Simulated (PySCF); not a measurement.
## NMR shielding calculation, with input and output: C$_{2}$H$_{11}$PSSi$_{2}$

- system: C$_{2}$H$_{11}$PSSi$_{2}$, SMILES C[SiH2]S[Si@@H](C)P
- method: GIAO PBE0/pcSseg-1 NMR shielding, non-relativistic, IEF-PCM tetrahydrofuran (PySCF 2.14.0)

The geometry comes from this level: GFN2-xTB, coordinate held. Figures and captions count atoms from 1; the log counts them from 0 in places.

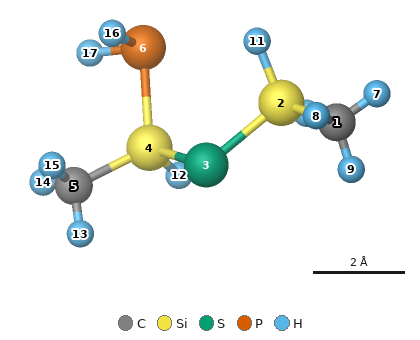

The input geometry (ball-and-stick view, seen at a tilt; atoms are numbered from 1 in the order of the input).

### Input file
```
{"job": {"kind": "nmr", "xc": "PBE0", "basis": "pcSseg-1", "solvent": "tetrahydrofuran", "every": 1, "pop": false}, "charge": 0, "multiplicity": 1}
C      3.389861     0.925743     0.434959
Si     1.627415     1.121259    -0.217533
S      0.730002    -0.834809    -0.034571
Si    -1.189801    -0.612486    -0.986658
C     -2.194396    -2.144186    -0.480648
P     -2.141334     1.354887    -0.450984
H      3.931980     1.863151     0.361336
H      3.391981     0.618254     1.476720
H      3.938241     0.174820    -0.126511
H      1.586877     1.489246    -1.630701
H      0.826851     2.044055     0.583905
H     -0.966893    -0.574582    -2.435860
H     -1.668777    -3.053509    -0.753081
H     -3.162796    -2.150775    -0.972130
H     -2.360002    -2.170554     0.593255
H     -2.308940     1.049321     0.887824
H     -3.417853     0.930733    -0.764328
```

The first line tells a small driver script what to run in PySCF; the rest is the geometry in Å.

Machine: 1 CPU thread, shared host.

Launched with:
```bash
OMP_NUM_THREADS=1 python <driver script> task.json out
```

### The program's output
```
coarse grid: 15488 points
cycle   1  E = -1400.6712574101  dE =  1.605e-01  |g| = 4.595e-01  |ddm| = 3.618e+00
cycle   2  E = -1400.6609369905  dE =  1.032e-02  |g| = 5.016e-01  |ddm| = 9.087e-01
cycle   3  E = -1400.7265953131  dE = -6.566e-02  |g| = 2.809e-02  |ddm| = 4.847e-01
cycle   4  E = -1400.7267915439  dE = -1.962e-04  |g| = 1.354e-02  |ddm| = 5.327e-02
cycle   5  E = -1400.7268398823  dE = -4.834e-05  |g| = 2.338e-03  |ddm| = 2.022e-02
cycle   6  E = -1400.7268408447  dE = -9.624e-07  |g| = 8.494e-04  |ddm| = 4.085e-03
final grid: 129032 points
cycle   7  E = -1400.7629620923  dE = -2.339e-05  |g| = 7.173e-03  |ddm| = 2.463e-02
cycle   8  E = -1400.7629570046  dE =  5.088e-06  |g| = 8.367e-03  |ddm| = 1.413e-02
cycle   9  E = -1400.7629749550  dE = -1.795e-05  |g| = 3.197e-04  |ddm| = 7.495e-03
cycle  10  E = -1400.7629749749  dE = -1.993e-08  |g| = 9.100e-05  |ddm| = 4.472e-04
cycle  11  E = -1400.7629749769  dE = -1.950e-09  |g| = 2.076e-05  |ddm| = 1.262e-04
cycle  12  E = -1400.7629749770  dE = -1.160e-10  |g| = 7.251e-06  |ddm| = 2.978e-05
```

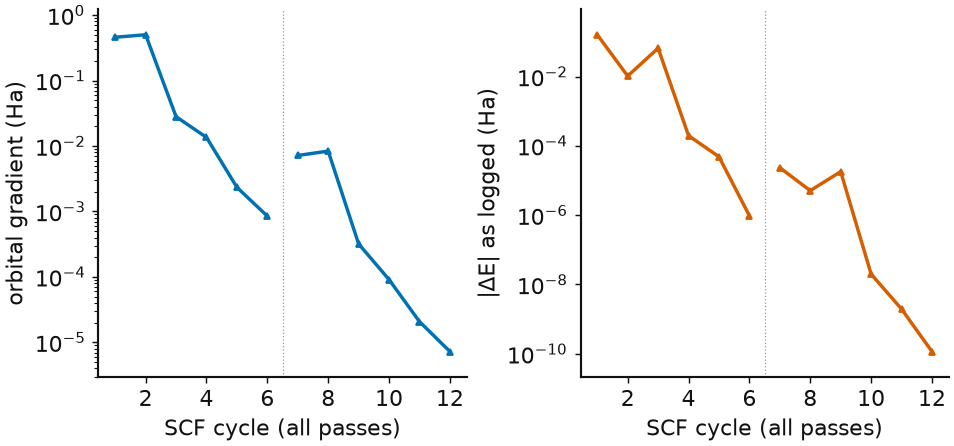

Convergence of the self-consistent field: orbital gradient and size of the energy change against the SCF cycle. The dotted line marks the change from a coarse to the final integration grid. The first 6 cycles use a coarse grid, the final grid takes over at cycle 7, and the field converges after 12 cycles in all.

```
converged SCF energy = -1400.7629749770

GIAO shielding tensors (ppm)
atom      isotropic    diamagn.    paramagn.     s11        s22        s33       span
  0 C      190.683     253.168     -62.484    184.407    188.950    198.693     14.286
  1 Si     376.928     881.621    -504.692    341.197    378.430    411.158     69.961
  2 S      795.765    1063.903    -268.138    712.427    788.051    886.818    174.392
  3 Si     349.315     881.600    -532.285    307.241    352.979    387.726     80.485
  4 C      181.220     254.476     -73.256    169.683    179.860    194.118     24.435
  5 P      596.508     969.269    -372.761    525.366    613.310    650.849    125.482
  6 H       31.238      27.274       3.965     26.222     27.582     39.911     13.690
  7 H       31.106      30.874       0.233     26.220     29.329     37.769     11.550
  8 H       31.137      29.830       1.306     26.174     29.314     37.922     11.748
  9 H       26.857      30.620      -3.762     22.605     26.095     31.872      9.267
 10 H       26.815      31.396      -4.581     21.392     27.847     31.205      9.814
 11 H       26.400      30.569      -4.168     23.058     24.558     31.586      8.528
 12 H       30.895      30.462       0.433     25.699     28.737     38.251     12.552
 13 H       31.159      28.876       2.283     26.295     28.221     38.961     12.666
 14 H       30.999      31.907      -0.909     27.117     29.265     36.614      9.497
 15 H       30.405      32.034      -1.630     25.759     28.024     37.431     11.673
 16 H       30.303      30.506      -0.203     24.987     27.005     38.917     13.930
```

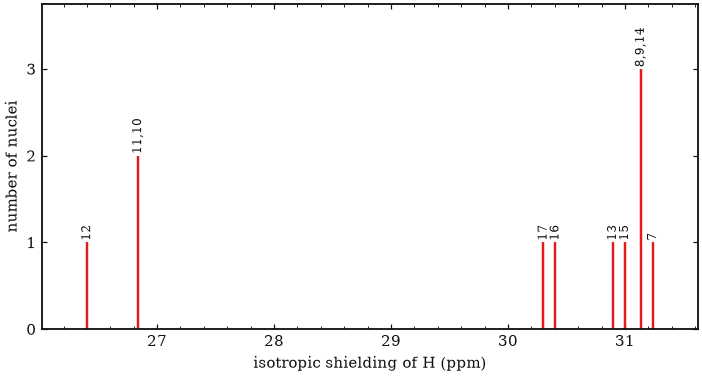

Isotropic shieldings of the hydrogen nuclei in this fixed geometry, labelled by atom number; shielding grows to the right, so chemical shift grows to the left. The least shielded is H12 (26.4 ppm), the most shielded H7 (31.2 ppm).

### Results in brief

| quantity | value |
| --- | --- |
| outcome | converged |
| total energy | −1400.762975 hartree |
| HOMO | −7.11 eV |
| LUMO | 0.19 eV |
| dipole moment | 0.77 D |
| isotropic shielding, C | 181.2 to 190.7 ppm |
| isotropic shielding, Si | 349.3 to 376.9 ppm |
| isotropic shielding, S | 795.8 ppm |
| isotropic shielding, P | 596.5 ppm |
| isotropic shielding, H | 26.4 to 31.2 ppm |
| wall time | 27 s |
| peak memory | 1 GiB |

Hardware: one thread of Arm Neoverse V1. The machine was shared with other jobs.
